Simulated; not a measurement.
# Run report: CH8AlP, molecular dynamics (part 1 of 5)

CH8AlP, computed with RKS LDA/6-31G*.

It belongs to a series of runs on one base structure; here: dynamics from the highest image of the converged band. Figures and captions count atoms from 1; the log counts them from 0 in places.

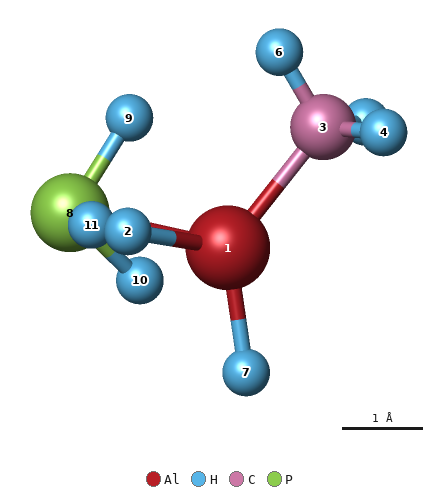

The structure as given in the input (ball-and-stick view, seen at a tilt; atoms are numbered from 1 in the order of the input). Sticks mark near contacts. Bond lengths as drawn: Al–C 1.94 Å, Al–H 1.59 to 1.75 Å, Al–P 2.61 Å, C–H 1.11 Å and H–P 1.44 Å.

Input file
```yaml
crystal:
  periodic: [false, false, false]
  atoms:
    - { symbol: Al, position_ang: [0.09429, 0.34203, -0.055862] }
    - { symbol: H, position_ang: [-0.146197, -0.332187, 1.509447] }
    - { symbol: C, position_ang: [1.898161, 0.025536, -0.703888] }
    - { symbol: H, position_ang: [2.000032, -0.977858, -1.155587] }
    - { symbol: H, position_ang: [2.176589, 0.767287, -1.475324] }
    - { symbol: H, position_ang: [2.633665, 0.100018, 0.11782] }
    - { symbol: H, position_ang: [-1.338146, 0.299714, -0.753376] }
    - { symbol: P, position_ang: [0.051008, 2.545623, 1.3503] }
    - { symbol: H, position_ang: [1.427389, 2.599072, 0.939329] }
    - { symbol: H, position_ang: [-0.46571, 2.939675, 0.068868] }
    - { symbol: H, position_ang: [-0.130481, 0.800393, 1.615674] }
basis:
  gaussian: { orbitals: "6-31G*" }
hamiltonian:
  xc: lda
md:
  timestep: 0.5
  n_steps: 200
  ensemble: nve
  temperature: 100.0
  initial_velocities: maxwell_boltzmann
  seed: 6416
```

Run as:
```bash
dft run input.yaml --threads 2 --pin off --max-ram 3072MiB --backend cpu --events-out ev --progress --plain --runs-dir out
```

Output
```
Engine: dft, x86_64-unknown-linux-gnu
Functional definition: SPW92
  exchange = slater_x
  correlation = pw_c
949 factors; their error is unknown
mean field evaluation 1: about -16967.7700 eV, gradient 5.5e1 eV
mean field evaluation 2: about -16955.0296 eV, gradient 7.9e1 eV
mean field evaluation 4: about -16975.2578 eV, gradient 4.2e0 eV
mean field evaluation 8: about -16975.2854 eV, gradient 1.8e-1 eV
mean field evaluation 16: about -16975.2855 eV, gradient 3.4e-5 eV
mean field -16975.28551603 eV, -623.8302364525 hartree, gradient 3.4e-5 eV, S^2 0.000000; 0 other end points of the search recorded, 0 dependent functions left out
the calculation of the forces begins
reference -16975.28555648 eV, -623.8302379386 hartree; 21, 21 occupied and 48, 48 virtual orbitals, 949 factors
md step     0: t =     0.00 fs  T =   100.0 K  F+E_penalty+E_count = -16975.28551603 eV  E_kin = 0.116334 eV  conserved = -16975.16918204 eV  (25 SCF iters)
these checks for a lower state are left out or cut short: starts, cluster_reference, orbital_swaps, neighbouring_geometries, increment
949 factors; their error is unknown
mean field -16975.28269327 eV, -623.8301327179 hartree, gradient 1.5e-5 eV, S^2 0.000000; 0 other end points of the search recorded, 0 dependent functions left out
the calculation of the forces begins
reference -16975.28273368 eV, -623.8301342028 hartree; 21, 21 occupied and 48, 48 virtual orbitals, 949 factors
md step     1: t =     0.50 fs  T =    97.6 K  F+E_penalty+E_count = -16975.28269327 eV  E_kin = 0.113538 eV  conserved = -16975.16915536 eV  (27 SCF iters)
[... from here on the SCF iterations and repeated set-up lines of each step are left out, up to the last step ...]
md step     2: t =     1.00 fs  T =    91.5 K  F+E_penalty+E_count = -16975.27552611 eV  E_kin = 0.106461 eV  conserved = -16975.16906528 eV  (27 SCF iters)
md step     3: t =     1.50 fs  T =    83.0 K  F+E_penalty+E_count = -16975.26546309 eV  E_kin = 0.096527 eV  conserved = -16975.16893590 eV  (27 SCF iters)
md step     4: t =     2.00 fs  T =    73.7 K  F+E_penalty+E_count = -16975.25455032 eV  E_kin = 0.085743 eV  conserved = -16975.16880740 eV  (28 SCF iters)
md step     5: t =     2.50 fs  T =    65.4 K  F+E_penalty+E_count = -16975.24480748 eV  E_kin = 0.076087 eV  conserved = -16975.16872055 eV  (27 SCF iters)
md step     6: t =     3.00 fs  T =    59.2 K  F+E_penalty+E_count = -16975.23760103 eV  E_kin = 0.068902 eV  conserved = -16975.16869908 eV  (27 SCF iters)
md step     7: t =     3.50 fs  T =    55.5 K  F+E_penalty+E_count = -16975.23327967 eV  E_kin = 0.064540 eV  conserved = -16975.16873954 eV  (28 SCF iters)
md step     8: t =     4.00 fs  T =    53.6 K  F+E_penalty+E_count = -16975.23122254 eV  E_kin = 0.062407 eV  conserved = -16975.16881524 eV  (28 SCF iters)
md step     9: t =     4.50 fs  T =    52.7 K  F+E_penalty+E_count = -16975.23024544 eV  E_kin = 0.061355 eV  conserved = -16975.16889049 eV  (28 SCF iters)
md step    10: t =     5.00 fs  T =    51.8 K  F+E_penalty+E_count = -16975.22915174 eV  E_kin = 0.060215 eV  conserved = -16975.16893637 eV  (28 SCF iters)
md step    11: t =     5.50 fs  T =    50.1 K  F+E_penalty+E_count = -16975.22719073 eV  E_kin = 0.058252 eV  conserved = -16975.16893915 eV  (28 SCF iters)
md step    12: t =     6.00 fs  T =    47.6 K  F+E_penalty+E_count = -16975.22428357 eV  E_kin = 0.055383 eV  conserved = -16975.16890098 eV  (28 SCF iters)
md step    13: t =     6.50 fs  T =    44.8 K  F+E_penalty+E_count = -16975.22099999 eV  E_kin = 0.052164 eV  conserved = -16975.16883572 eV  (28 SCF iters)
md step    14: t =     7.00 fs  T =    42.6 K  F+E_penalty+E_count = -16975.21835020 eV  E_kin = 0.049588 eV  conserved = -16975.16876245 eV  (28 SCF iters)
md step    15: t =     7.50 fs  T =    41.9 K  F+E_penalty+E_count = -16975.21748297 eV  E_kin = 0.048782 eV  conserved = -16975.16870072 eV  (27 SCF iters)
md step    16: t =     8.00 fs  T =    43.6 K  F+E_penalty+E_count = -16975.21936991 eV  E_kin = 0.050703 eV  conserved = -16975.16866696 eV  (27 SCF iters)
md step    17: t =     8.50 fs  T =    48.0 K  F+E_penalty+E_count = -16975.22453980 eV  E_kin = 0.055868 eV  conserved = -16975.16867166 eV  (27 SCF iters)
md step    18: t =     9.00 fs  T =    55.2 K  F+E_penalty+E_count = -16975.23291358 eV  E_kin = 0.064197 eV  conserved = -16975.16871635 eV  (27 SCF iters)
md step    19: t =     9.50 fs  T =    64.5 K  F+E_penalty+E_count = -16975.24378045 eV  E_kin = 0.074988 eV  conserved = -16975.16879284 eV  (28 SCF iters)
md step    20: t =    10.00 fs  T =    74.8 K  F+E_penalty+E_count = -16975.25593126 eV  E_kin = 0.087047 eV  conserved = -16975.16888380 eV  (28 SCF iters)
md step    21: t =    10.50 fs  T =    85.1 K  F+E_penalty+E_count = -16975.26793689 eV  E_kin = 0.098971 eV  conserved = -16975.16896588 eV  (27 SCF iters)
md step    22: t =    11.00 fs  T =    94.1 K  F+E_penalty+E_count = -16975.27851946 eV  E_kin = 0.109504 eV  conserved = -16975.16901525 eV  (27 SCF iters)
md step    23: t =    11.50 fs  T =   101.4 K  F+E_penalty+E_count = -16975.28692364 eV  E_kin = 0.117908 eV  conserved = -16975.16901539 eV  (27 SCF iters)
md step    24: t =    12.00 fs  T =   106.8 K  F+E_penalty+E_count = -16975.29316626 eV  E_kin = 0.124201 eV  conserved = -16975.16896494 eV  (27 SCF iters)
md step    25: t =    12.50 fs  T =   111.0 K  F+E_penalty+E_count = -16975.29804727 eV  E_kin = 0.129166 eV  conserved = -16975.16888164 eV  (27 SCF iters)
md step    26: t =    13.00 fs  T =   115.2 K  F+E_penalty+E_count = -16975.30286938 eV  E_kin = 0.134071 eV  conserved = -16975.16879827 eV  (27 SCF iters)
md step    27: t =    13.50 fs  T =   120.5 K  F+E_penalty+E_count = -16975.30893620 eV  E_kin = 0.140187 eV  conserved = -16975.16874895 eV  (27 SCF iters)
md step    28: t =    14.00 fs  T =   127.5 K  F+E_penalty+E_count = -16975.31703064 eV  E_kin = 0.148278 eV  conserved = -16975.16875270 eV  (27 SCF iters)
md step    29: t =    14.50 fs  T =   136.1 K  F+E_penalty+E_count = -16975.32711957 eV  E_kin = 0.158314 eV  conserved = -16975.16880526 eV  (27 SCF iters)
md step    30: t =    15.00 fs  T =   145.7 K  F+E_penalty+E_count = -16975.33842612 eV  E_kin = 0.169546 eV  conserved = -16975.16887976 eV  (27 SCF iters)
md step    31: t =    15.50 fs  T =   155.5 K  F+E_penalty+E_count = -16975.34983382 eV  E_kin = 0.180892 eV  conserved = -16975.16894226 eV  (27 SCF iters)
md step    32: t =    16.00 fs  T =   164.6 K  F+E_penalty+E_count = -16975.36041089 eV  E_kin = 0.191445 eV  conserved = -16975.16896567 eV  (27 SCF iters)
md step    33: t =    16.50 fs  T =   172.7 K  F+E_penalty+E_count = -16975.36982788 eV  E_kin = 0.200888 eV  conserved = -16975.16894020 eV  (27 SCF iters)
md step    34: t =    17.00 fs  T =   180.2 K  F+E_penalty+E_count = -16975.37852131 eV  E_kin = 0.209648 eV  conserved = -16975.16887291 eV  (27 SCF iters)
md step    35: t =    17.50 fs  T =   188.1 K  F+E_penalty+E_count = -16975.38759179 eV  E_kin = 0.218809 eV  conserved = -16975.16878267 eV  (27 SCF iters)
md step    36: t =    18.00 fs  T =   197.5 K  F+E_penalty+E_count = -16975.39850862 eV  E_kin = 0.229815 eV  conserved = -16975.16869372 eV  (27 SCF iters)
md step    37: t =    18.50 fs  T =   209.8 K  F+E_penalty+E_count = -16975.41272271 eV  E_kin = 0.244092 eV  conserved = -16975.16863023 eV  (27 SCF iters)
md step    38: t =    19.00 fs  T =   225.8 K  F+E_penalty+E_count = -16975.43128038 eV  E_kin = 0.262669 eV  conserved = -16975.16861105 eV  (26 SCF iters)
md step    39: t =    19.50 fs  T =   245.7 K  F+E_penalty+E_count = -16975.45451874 eV  E_kin = 0.285873 eV  conserved = -16975.16864618 eV  (27 SCF iters)
md step    40: t =    20.00 fs  T =   269.2 K  F+E_penalty+E_count = -16975.48190838 eV  E_kin = 0.313175 eV  conserved = -16975.16873299 eV  (27 SCF iters)
md step    41: t =    20.50 fs  T =   295.1 K  F+E_penalty+E_count = -16975.51209942 eV  E_kin = 0.343245 eV  conserved = -16975.16885481 eV  (27 SCF iters)
md step    42: t =    21.00 fs  T =   321.7 K  F+E_penalty+E_count = -16975.54319304 eV  E_kin = 0.374210 eV  conserved = -16975.16898271 eV  (27 SCF iters)
md step    43: t =    21.50 fs  T =   347.4 K  F+E_penalty+E_count = -16975.57320309 eV  E_kin = 0.404121 eV  conserved = -16975.16908209 eV  (27 SCF iters)
md step    44: t =    22.00 fs  T =   370.9 K  F+E_penalty+E_count = -16975.60059781 eV  E_kin = 0.431474 eV  conserved = -16975.16912364 eV  (27 SCF iters)
md step    45: t =    22.50 fs  T =   391.7 K  F+E_penalty+E_count = -16975.62475077 eV  E_kin = 0.455656 eV  conserved = -16975.16909519 eV  (27 SCF iters)
md step    46: t =    23.00 fs  T =   410.1 K  F+E_penalty+E_count = -16975.64612113 eV  E_kin = 0.477111 eV  conserved = -16975.16900972 eV  (27 SCF iters)
md step    47: t =    23.50 fs  T =   427.3 K  F+E_penalty+E_count = -16975.66604878 eV  E_kin = 0.497146 eV  conserved = -16975.16890295 eV  (27 SCF iters)
md step    48: t =    24.00 fs  T =   444.7 K  F+E_penalty+E_count = -16975.68619589 eV  E_kin = 0.517374 eV  conserved = -16975.16882164 eV  (27 SCF iters)
md step    49: t =    24.50 fs  T =   463.3 K  F+E_penalty+E_count = -16975.70782732 eV  E_kin = 0.539024 eV  conserved = -16975.16880378 eV  (27 SCF iters)
md step    50: t =    25.00 fs  T =   483.4 K  F+E_penalty+E_count = -16975.73122949 eV  E_kin = 0.562368 eV  conserved = -16975.16886184 eV  (27 SCF iters)
md step    51: t =    25.50 fs  T =   504.2 K  F+E_penalty+E_count = -16975.75552320 eV  E_kin = 0.586547 eV  conserved = -16975.16897664 eV  (27 SCF iters)
md step    52: t =    26.00 fs  T =   524.2 K  F+E_penalty+E_count = -16975.77895199 eV  E_kin = 0.609844 eV  conserved = -16975.16910751 eV  (27 SCF iters)
md step    53: t =    26.50 fs  T =   541.8 K  F+E_penalty+E_count = -16975.79950989 eV  E_kin = 0.630301 eV  conserved = -16975.16920860 eV  (27 SCF iters)
md step    54: t =    27.00 fs  T =   555.6 K  F+E_penalty+E_count = -16975.81565420 eV  E_kin = 0.646409 eV  conserved = -16975.16924519 eV  (27 SCF iters)
md step    55: t =    27.50 fs  T =   565.3 K  F+E_penalty+E_count = -16975.82684386 eV  E_kin = 0.657638 eV  conserved = -16975.16920596 eV  (27 SCF iters)
md step    56: t =    28.00 fs  T =   571.3 K  F+E_penalty+E_count = -16975.83371486 eV  E_kin = 0.664608 eV  conserved = -16975.16910674 eV  (27 SCF iters)
md step    57: t =    28.50 fs  T =   574.9 K  F+E_penalty+E_count = -16975.83782450 eV  E_kin = 0.668838 eV  conserved = -16975.16898665 eV  (27 SCF iters)
md step    58: t =    29.00 fs  T =   577.8 K  F+E_penalty+E_count = -16975.84104388 eV  E_kin = 0.672152 eV  conserved = -16975.16889168 eV  (26 SCF iters)
md step    59: t =    29.50 fs  T =   581.1 K  F+E_penalty+E_count = -16975.84485107 eV  E_kin = 0.675998 eV  conserved = -16975.16885262 eV  (27 SCF iters)
md step    60: t =    30.00 fs  T =   585.4 K  F+E_penalty+E_count = -16975.84985301 eV  E_kin = 0.680980 eV  conserved = -16975.16887263 eV  (27 SCF iters)
md step    61: t =    30.50 fs  T =   590.4 K  F+E_penalty+E_count = -16975.85573584 eV  E_kin = 0.686806 eV  conserved = -16975.16893004 eV  (27 SCF iters)
md step    62: t =    31.00 fs  T =   595.4 K  F+E_penalty+E_count = -16975.86159347 eV  E_kin = 0.692598 eV  conserved = -16975.16899518 eV  (27 SCF iters)
md step    63: t =    31.50 fs  T =   599.4 K  F+E_penalty+E_count = -16975.86638859 eV  E_kin = 0.697343 eV  conserved = -16975.16904530 eV  (27 SCF iters)
md step    64: t =    32.00 fs  T =   601.9 K  F+E_penalty+E_count = -16975.86931530 eV  E_kin = 0.700245 eV  conserved = -16975.16907005 eV  (27 SCF iters)
md step    65: t =    32.50 fs  T =   602.5 K  F+E_penalty+E_count = -16975.86997450 eV  E_kin = 0.700906 eV  conserved = -16975.16906832 eV  (27 SCF iters)
md step    66: t =    33.00 fs  T =   601.2 K  F+E_penalty+E_count = -16975.86839758 eV  E_kin = 0.699354 eV  conserved = -16975.16904333 eV  (27 SCF iters)
md step    67: t =    33.50 fs  T =   598.3 K  F+E_penalty+E_count = -16975.86498203 eV  E_kin = 0.695980 eV  conserved = -16975.16900239 eV  (27 SCF iters)
md step    68: t =    34.00 fs  T =   594.3 K  F+E_penalty+E_count = -16975.86036137 eV  E_kin = 0.691404 eV  conserved = -16975.16895758 eV  (27 SCF iters)
md step    69: t =    34.50 fs  T =   589.9 K  F+E_penalty+E_count = -16975.85521311 eV  E_kin = 0.686290 eV  conserved = -16975.16892308 eV  (27 SCF iters)
md step    70: t =    35.00 fs  T =   585.5 K  F+E_penalty+E_count = -16975.85004460 eV  E_kin = 0.681136 eV  conserved = -16975.16890869 eV  (27 SCF iters)
md step    71: t =    35.50 fs  T =   581.2 K  F+E_penalty+E_count = -16975.84504748 eV  E_kin = 0.676133 eV  conserved = -16975.16891477 eV  (27 SCF iters)
md step    72: t =    36.00 fs  T =   576.9 K  F+E_penalty+E_count = -16975.84009731 eV  E_kin = 0.671164 eV  conserved = -16975.16893307 eV  (27 SCF iters)
md step    73: t =    36.50 fs  T =   572.4 K  F+E_penalty+E_count = -16975.83487516 eV  E_kin = 0.665920 eV  conserved = -16975.16895566 eV  (27 SCF iters)
md step    74: t =    37.00 fs  T =   567.3 K  F+E_penalty+E_count = -16975.82898449 eV  E_kin = 0.660003 eV  conserved = -16975.16898184 eV  (27 SCF iters)
md step    75: t =    37.50 fs  T =   561.3 K  F+E_penalty+E_count = -16975.82197423 eV  E_kin = 0.652962 eV  conserved = -16975.16901189 eV  (27 SCF iters)
md step    76: t =    38.00 fs  T =   553.8 K  F+E_penalty+E_count = -16975.81335046 eV  E_kin = 0.644313 eV  conserved = -16975.16903787 eV  (27 SCF iters)
md step    77: t =    38.50 fs  T =   544.7 K  F+E_penalty+E_count = -16975.80272668 eV  E_kin = 0.633688 eV  conserved = -16975.16903866 eV  (27 SCF iters)
md step    78: t =    39.00 fs  T =   533.9 K  F+E_penalty+E_count = -16975.79013839 eV  E_kin = 0.621144 eV  conserved = -16975.16899485 eV  (26 SCF iters)
md step    79: t =    39.50 fs  T =   522.1 K  F+E_penalty+E_count = -16975.77631471 eV  E_kin = 0.607406 eV  conserved = -16975.16890912 eV  (27 SCF iters)
md step    80: t =    40.00 fs  T =   510.5 K  F+E_penalty+E_count = -16975.76264683 eV  E_kin = 0.593842 eV  conserved = -16975.16880513 eV  (27 SCF iters)
md step    81: t =    40.50 fs  T =   500.4 K  F+E_penalty+E_count = -16975.75080261 eV  E_kin = 0.582082 eV  conserved = -16975.16872104 eV  (27 SCF iters)
md step    82: t =    41.00 fs  T =   492.9 K  F+E_penalty+E_count = -16975.74212622 eV  E_kin = 0.573434 eV  conserved = -16975.16869189 eV  (27 SCF iters)
md step    83: t =    41.50 fs  T =   488.6 K  F+E_penalty+E_count = -16975.73708495 eV  E_kin = 0.568350 eV  conserved = -16975.16873449 eV  (27 SCF iters)
md step    84: t =    42.00 fs  T =   486.7 K  F+E_penalty+E_count = -16975.73499401 eV  E_kin = 0.566151 eV  conserved = -16975.16884259 eV  (27 SCF iters)
md step    85: t =    42.50 fs  T =   485.8 K  F+E_penalty+E_count = -16975.73413512 eV  E_kin = 0.565152 eV  conserved = -16975.16898268 eV  (27 SCF iters)
md step    86: t =    43.00 fs  T =   484.1 K  F+E_penalty+E_count = -16975.73228517 eV  E_kin = 0.563181 eV  conserved = -16975.16910414 eV  (27 SCF iters)
md step    87: t =    43.50 fs  T =   480.0 K  F+E_penalty+E_count = -16975.72751502 eV  E_kin = 0.558359 eV  conserved = -16975.16915585 eV  (27 SCF iters)
md step    88: t =    44.00 fs  T =   472.7 K  F+E_penalty+E_count = -16975.71898825 eV  E_kin = 0.549880 eV  conserved = -16975.16910837 eV  (27 SCF iters)
md step    89: t =    44.50 fs  T =   462.8 K  F+E_penalty+E_count = -16975.70740138 eV  E_kin = 0.538426 eV  conserved = -16975.16897581 eV  (27 SCF iters)
md step    90: t =    45.00 fs  T =   452.1 K  F+E_penalty+E_count = -16975.69476296 eV  E_kin = 0.525948 eV  conserved = -16975.16881507 eV  (27 SCF iters)
md step    91: t =    45.50 fs  T =   442.5 K  F+E_penalty+E_count = -16975.68352151 eV  E_kin = 0.514821 eV  conserved = -16975.16870022 eV  (27 SCF iters)
md step    92: t =    46.00 fs  T =   435.6 K  F+E_penalty+E_count = -16975.67545128 eV  E_kin = 0.506772 eV  conserved = -16975.16867892 eV  (27 SCF iters)
md step    93: t =    46.50 fs  T =   431.7 K  F+E_penalty+E_count = -16975.67092171 eV  E_kin = 0.502173 eV  conserved = -16975.16874863 eV  (27 SCF iters)
md step    94: t =    47.00 fs  T =   429.9 K  F+E_penalty+E_count = -16975.66892709 eV  E_kin = 0.500064 eV  conserved = -16975.16886353 eV  (27 SCF iters)
md step    95: t =    47.50 fs  T =   428.8 K  F+E_penalty+E_count = -16975.66776375 eV  E_kin = 0.498796 eV  conserved = -16975.16896761 eV  (27 SCF iters)
md step    96: t =    48.00 fs  T =   427.1 K  F+E_penalty+E_count = -16975.66587770 eV  E_kin = 0.496855 eV  conserved = -16975.16902299 eV  (27 SCF iters)
md step    97: t =    48.50 fs  T =   424.1 K  F+E_penalty+E_count = -16975.66243859 eV  E_kin = 0.493415 eV  conserved = -16975.16902315 eV  (27 SCF iters)
md step    98: t =    49.00 fs  T =   419.9 K  F+E_penalty+E_count = -16975.65745363 eV  E_kin = 0.488469 eV  conserved = -16975.16898434 eV  (26 SCF iters)
md step    99: t =    49.50 fs  T =   414.8 K  F+E_penalty+E_count = -16975.65151938 eV  E_kin = 0.482587 eV  conserved = -16975.16893238 eV  (27 SCF iters)
md step   100: t =    50.00 fs  T =   409.6 K  F+E_penalty+E_count = -16975.64542590 eV  E_kin = 0.476538 eV  conserved = -16975.16888797 eV  (27 SCF iters)
md step   101: t =    50.50 fs  T =   404.8 K  F+E_penalty+E_count = -16975.63983126 eV  E_kin = 0.470971 eV  conserved = -16975.16885997 eV  (27 SCF iters)
md step   102: t =    51.00 fs  T =   400.8 K  F+E_penalty+E_count = -16975.63513014 eV  E_kin = 0.466287 eV  conserved = -16975.16884311 eV  (27 SCF iters)
md step   103: t =    51.50 fs  T =   397.7 K  F+E_penalty+E_count = -16975.63153424 eV  E_kin = 0.462708 eV  conserved = -16975.16882586 eV  (27 SCF iters)
md step   104: t =    52.00 fs  T =   395.8 K  F+E_penalty+E_count = -16975.62925105 eV  E_kin = 0.460450 eV  conserved = -16975.16880151 eV  (28 SCF iters)
md step   105: t =    52.50 fs  T =   395.2 K  F+E_penalty+E_count = -16975.62857707 eV  E_kin = 0.459796 eV  conserved = -16975.16878090 eV  (27 SCF iters)
md step   106: t =    53.00 fs  T =   396.2 K  F+E_penalty+E_count = -16975.62974358 eV  E_kin = 0.460955 eV  conserved = -16975.16878827 eV  (27 SCF iters)
md step   107: t =    53.50 fs  T =   398.6 K  F+E_penalty+E_count = -16975.63256407 eV  E_kin = 0.463721 eV  conserved = -16975.16884287 eV  (27 SCF iters)
md step   108: t =    54.00 fs  T =   401.6 K  F+E_penalty+E_count = -16975.63616904 eV  E_kin = 0.467234 eV  conserved = -16975.16893527 eV  (27 SCF iters)
md step   109: t =    54.50 fs  T =   404.1 K  F+E_penalty+E_count = -16975.63916302 eV  E_kin = 0.470138 eV  conserved = -16975.16902457 eV  (27 SCF iters)
md step   110: t =    55.00 fs  T =   405.0 K  F+E_penalty+E_count = -16975.64024113 eV  E_kin = 0.471179 eV  conserved = -16975.16906203 eV  (27 SCF iters)
md step   111: t =    55.50 fs  T =   403.9 K  F+E_penalty+E_count = -16975.63890747 eV  E_kin = 0.469883 eV  conserved = -16975.16902494 eV  (27 SCF iters)
md step   112: t =    56.00 fs  T =   401.3 K  F+E_penalty+E_count = -16975.63580702 eV  E_kin = 0.466875 eV  conserved = -16975.16893168 eV  (27 SCF iters)
```

Cost: a run of the LDA/6-31G* dynamics calculation behind this (11 atoms in its input) took 2 min (wall time) on 2 threads of AMD EPYC 7B13 (Zen 3), with a peak memory of 0.13 GiB. The host was shared, so the time is rough. The program was a development build.
